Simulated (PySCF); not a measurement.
C₃H₁₃ClSi₄

Input

```
{"job": {"kind": "nmr", "xc": "PBE0", "basis": "pcSseg-1"}, "charge": 0, "multiplicity": 1}
C     -3.215062    -0.314327    -0.249473
C     -1.722006    -0.442132    -0.001295
Cl    -0.855370     0.021337    -1.512470
C     -1.225932     0.411262     1.143840
Si     0.689672     0.402615     1.332828
Si     1.793162    -1.505124     0.469643
Si     2.862912    -0.140076    -1.124071
Si     1.867400     1.777842    -0.186730
H     -3.522882    -0.926894    -1.094017
H     -3.757703    -0.642565     0.635209
H     -3.477908     0.721351    -0.455103
H     -1.453516    -1.489162     0.163817
H     -1.698700     0.039489     2.054497
H     -1.578807     1.434363     1.002607
H      0.836907     0.700803     2.774123
H      2.677488    -2.177781     1.432566
H      0.960003    -2.615981    -0.016272
H      2.552924    -0.428573    -2.529059
H      4.333156    -0.177431    -1.101149
H      2.817638     2.687324     0.473813
H      1.107703     2.680602    -1.059074
```

Launched as:

```sh
OMP_NUM_THREADS=1 python probes_run.py task.json out
```

Geometry: GFN2-xTB.

These are results of PBE0/pcSseg-1, SCF density, gas phase, non-relativistic in PySCF 2.14.0, not measurements.

### What will maps of the electron density and electron localisation function show?

C–Si (1.92 Å): ρ at the midpoint is about 0.87 e/Å³; the ELF peaks at about 0.95 between the atoms; localised, covalent bonding.
Si–H (1.48 Å): ρ at the midpoint is about 0.78 e/Å³; the ELF climbs to about 1 towards the hydrogen, as it does in any bond to H.

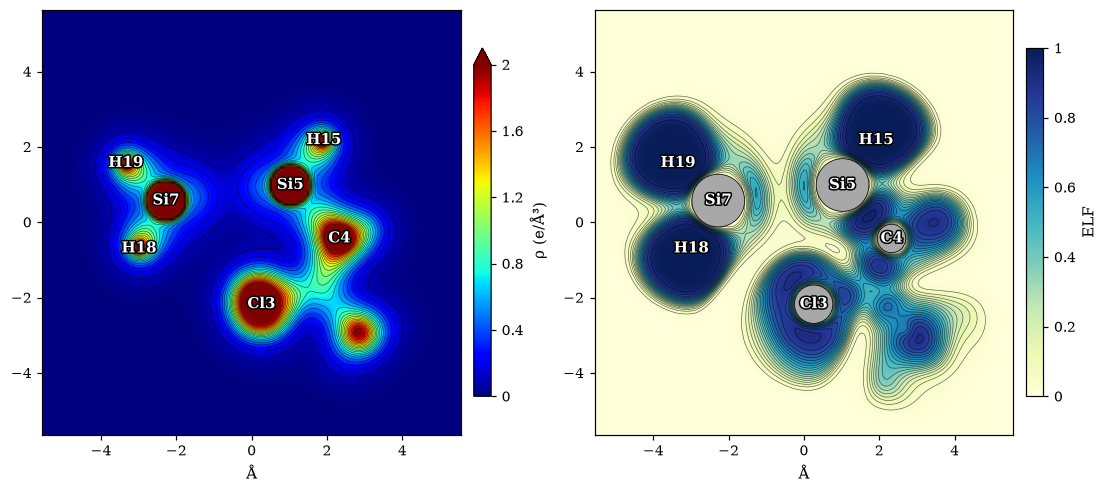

Computed electron density and electron localisation function on the plane of atoms C4, Si5 and H15, in this order. Grey discs cover the atomic cores in the ELF map. 

The PBE0/pcSseg-1 NMR shielding run behind this (21 atoms in its input) took 2.1 min of wall time on one thread of Arm Neoverse N1, with a peak memory of 1.1 GiB. The host was shared, so the time is rough.
